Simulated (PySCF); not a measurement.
Run report: C2H7AlO, NMR shielding calculation

- system: C2H7AlO, SMILES CC[O][AlH2]
- method: GIAO HF/pcSseg-2 NMR shielding, non-relativistic, gas phase (PySCF 2.14.0)

The geometry comes from this level: PBE0-D3(BJ)/def2-SVP. Figures and captions count atoms from 1; the log counts them from 0 in places.

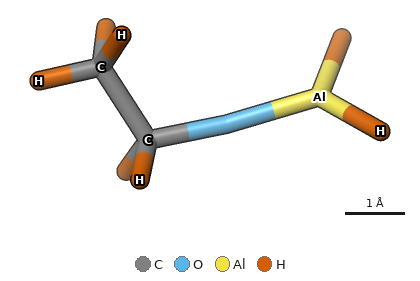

**Figure 1.** The structure as given in the input (stick view, seen at a tilt). Sticks mark near contacts.

Results in brief

- outcome: converged
- total energy: −396.691741 hartree
- HOMO: −11.02 eV
- LUMO: 1.38 eV
- dipole moment: 0.82 D
- isotropic shielding, C: 134.0 to 167.4 ppm
- isotropic shielding, O: 276.2 ppm
- isotropic shielding, Al: 447.1 ppm
- isotropic shielding, H: 27.4 to 30.7 ppm
- hardware: 1 CPU thread, shared host
- wall time: 19 s
- peak memory: 1 GiB

The input
```
{"job": {"kind": "nmr", "xc": "HF", "basis": "pcSseg-2", "pop": false}, "charge": 0, "multiplicity": 1}
C     -1.584919     0.205505     0.042633
C     -0.509530    -0.520932    -0.741690
O      0.760106    -0.158751    -0.337385
Al     2.234118     0.350874     0.274191
H     -1.503198     1.294120    -0.099273
H     -2.588150    -0.111525    -0.281725
H     -1.489133    -0.008142     1.118686
H     -0.643952    -1.614179    -0.629035
H     -0.630456    -0.302893    -1.819821
H      3.223258    -0.741494     0.858092
H      2.589136     1.895280     0.230533
```

The first line tells a small driver script what to run in PySCF; the rest is the geometry in Å.

Run as:
```bash
OMP_NUM_THREADS=1 python <driver script> task.json out
```

The program's output
```
final grid: 83120 points
cycle   1  E = -396.6019432753  dE =  2.315e-01  |g| = 6.150e-01  |ddm| = 2.106e+00
cycle   2  E = -396.6634323033  dE = -6.149e-02  |g| = 3.984e-01  |ddm| = 4.831e-01
cycle   3  E = -396.6904873403  dE = -2.706e-02  |g| = 5.992e-02  |ddm| = 1.929e-01
cycle   4  E = -396.6916903810  dE = -1.203e-03  |g| = 1.217e-02  |ddm| = 7.535e-02
cycle   5  E = -396.6917373745  dE = -4.699e-05  |g| = 3.054e-03  |ddm| = 1.442e-02
cycle   6  E = -396.6917407095  dE = -3.335e-06  |g| = 6.022e-04  |ddm| = 4.508e-03
cycle   7  E = -396.6917408684  dE = -1.589e-07  |g| = 1.756e-04  |ddm| = 1.140e-03
cycle   8  E = -396.6917408864  dE = -1.802e-08  |g| = 5.035e-05  |ddm| = 3.300e-04
cycle   9  E = -396.6917408884  dE = -1.931e-09  |g| = 1.496e-05  |ddm| = 8.574e-05
cycle  10  E = -396.6917408885  dE = -1.514e-10  |g| = 4.283e-06  |ddm| = 2.436e-05
converged SCF energy = -396.6917408885

GIAO shielding tensors (ppm)
atom      isotropic    diamagn.    paramagn.     s11        s22        s33       span
  0 C      167.428     237.749     -70.321    148.512    165.779    187.994     39.482
  1 C      134.020     232.229     -98.210    108.850    121.569    171.639     62.789
  2 O      276.175     400.167    -123.993    219.336    259.723    349.466    130.130
  3 Al     447.146     790.687    -343.541    392.973    423.302    525.164    132.191
  4 H       30.308      29.976       0.333     27.123     28.506     35.296      8.172
  5 H       30.676      28.274       2.402     27.081     27.659     37.287     10.206
  6 H       30.508      30.347       0.161     27.379     28.718     35.428      8.049
  7 H       27.988      28.841      -0.853     23.089     27.946     32.929      9.840
  8 H       28.029      28.547      -0.518     23.212     27.850     33.025      9.814
  9 H       27.443      28.629      -1.186     24.213     25.557     32.560      8.346
 10 H       27.416      28.835      -1.419     24.121     25.763     32.365      8.245
```

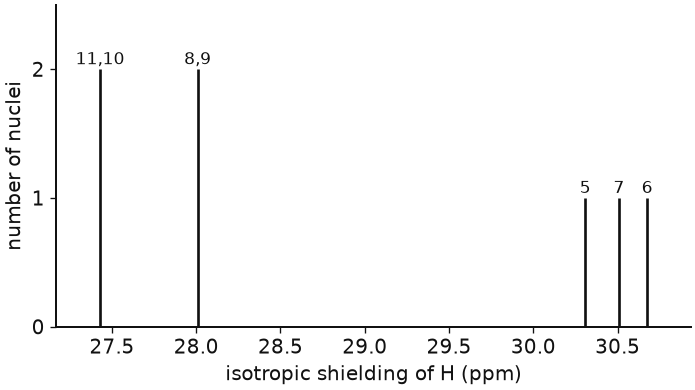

**Figure 2.** Isotropic shieldings of the hydrogen nuclei in this fixed geometry, labelled by atom number; shielding grows to the right, so chemical shift grows to the left. The least shielded is H11 (27.4 ppm), the most shielded H6 (30.7 ppm).

Hardware: one thread of Arm Neoverse V1. The machine was shared with other jobs.
